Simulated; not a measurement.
**HfTiB4: a trial structure relaxed**

Where does HfTiB4 go from the start given, zircon type (I4_1/amd, No. 141)?

Computed with an electronic-structure code (DFT PBE, scalar-relativistic, plane waves, PAW, unless a step's input says otherwise).

### 1 Starting point

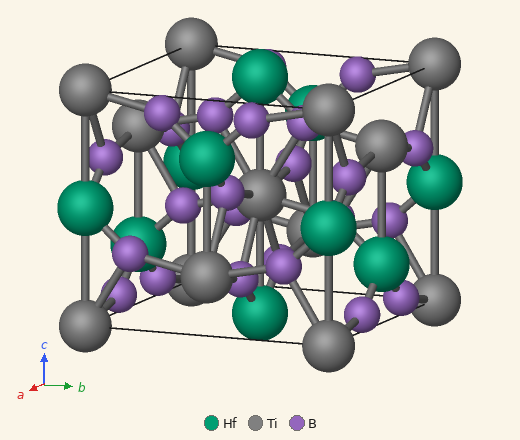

The starting structure, seen slightly off an axis (hafnium teal, titanium grey, boron purple). Atoms on the faces are drawn again on the opposite ones. The cell drawn here is the conventional one.

As a file:

```xyz
12
Lattice="-3.1929 3.1929 2.8914 3.1929 -3.1929 2.8914 3.1929 3.1929 -2.8914" Properties=species:S:1:pos:R:3 pbc="T T T"
Hf    3.1929    0.0000    1.4457
Hf    0.0000    0.0000    2.8914
Ti    0.0000    3.1929    1.4457
Ti    0.0000    0.0000    0.0000
B     3.1929    2.0160   -1.0345
B     4.3698    0.0000    0.4112
B     0.0000    1.1769    1.8568
B     2.0160    0.0000    0.4112
B     3.1929    1.1769    2.4802
B     1.1769    0.0000    3.9259
B     3.1929   -1.1769    2.4802
B     2.0160    3.1929    1.0345
```

### 2 Probe: one point at the start

input.yaml reads:

```yaml
crystal:
  lattice:
    - [-3.1928872274, 3.1928872274, 2.8913834594]
    - [3.1928872274, -3.1928872274, 2.8913834594]
    - [3.1928872274, 3.1928872274, -2.8913834594]
  atoms:
    - { symbol: Hf, position: [0.25, 0.75, 0.5] }
    - { symbol: Hf, position: [0.5, 0.5, 0.0] }
    - { symbol: Ti, position: [0.75, 0.25, 0.5] }
    - { symbol: Ti, position: [0.0, 0.0, 0.0] }
    - { symbol: B, position: [0.1368, 0.3211, 0.8157] }
    - { symbol: B, position: [0.0711, 0.7554, 0.6843] }
    - { symbol: B, position: [0.5054, 0.3211, 0.1843] }
    - { symbol: B, position: [0.0711, 0.3868, 0.3157] }
    - { symbol: B, position: [0.6132, 0.9289, 0.6843] }
    - { symbol: B, position: [0.6789, 0.8632, 0.1843] }
    - { symbol: B, position: [0.2446, 0.9289, 0.3157] }
    - { symbol: B, position: [0.6789, 0.4946, 0.8157] }
basis:
  ecutwfc: 420
kpoints:
  mp_grid: { grid: [4, 4, 4] }
hamiltonian:
  xc: pbe
scf:
  occupations: { method: gaussian, width: 0.1 }
  lower_state_search: "off"
output:
  forces: true
  stress: true
  eigenvalues: true
```

On the command line:

```sh
$ dft run input.yaml --threads 1 --pin off --max-ram 2560MiB --backend cpu --events-out ev --progress --plain --runs-dir out
```

The log of the run, shortened:

```text
Warning: RAYON_NUM_THREADS=1 ignored (pool sized by the plan → 1); use --threads N
[...]
Pseudopotentials: kind: paw
Pseudopotential: Hf, paw, valence charge 26, recommended cutoff 420 eV (normal), Hf.paw
Pseudopotential: Ti, paw, valence charge 12, recommended cutoff 420 eV (normal), Ti.paw
Pseudopotential: B, paw, valence charge 3, recommended cutoff 420 eV (normal), B.paw
Functional definition: PBE
[...]
Crystal: 12 atoms, lattice volume = 117.905 Å³
Basis set: ecut = 420 eV, 2297 PW (Γ), exchange–correlation on 72×72×72 points (8 copies of the dense FFT grid, shifted against one another)
Bands: 62, of which v1, the nominal top of the filled ones, is band 50 counted from 1 (49 counted from 0)
Symmetry: 16 space group operations
[...]
Entropy (-TS):   -0.026680 eV (-2.223 meV/atom)
Fermi energy:    15.176965 eV
[...]
--- Forces (eV/Å), atoms counted from 1 ---
  atom   1  Hf    -0.00000000    -0.00000000     0.00000000
  atom   2  Hf    -0.00000000    -0.00000000     0.00000000
  atom   3  Ti     0.00000000     0.00000000     0.00000000
  atom   4  Ti     0.00000000     0.00000000     0.00000000
  atom   5  B     -0.00000000   -10.65192818   -11.52702878
  atom   6  B     10.65192818     0.00000000   -11.52702878
  atom   7  B      0.00000000    10.65192818   -11.52702878
  atom   8  B    -10.65192818     0.00000000   -11.52702878
[...]
--- Stress (GPa, compression-positive) ---
      101.913631      -0.000000      -0.000000
       -0.000000     101.913631       0.000000
        0.000000       0.000000     151.857018
  P = ⅓ Tr σ = 118.5614 GPa (1185.614 kbar)
--- Band table (eV; the first three rows and the last of 13) ---
[...]
```

It took 8.6 s on 1 thread of Intel Xeon at 2.70GHz, shared host; peak memory 0.46 GiB.

From the probe: pressure 118.6 GPa, largest force 15.70 eV/Å, gap on this mesh none (metal). Stress or forces are large, so a loose relaxation on a coarse mesh comes first.

(Part 1 of 3 ends here.)
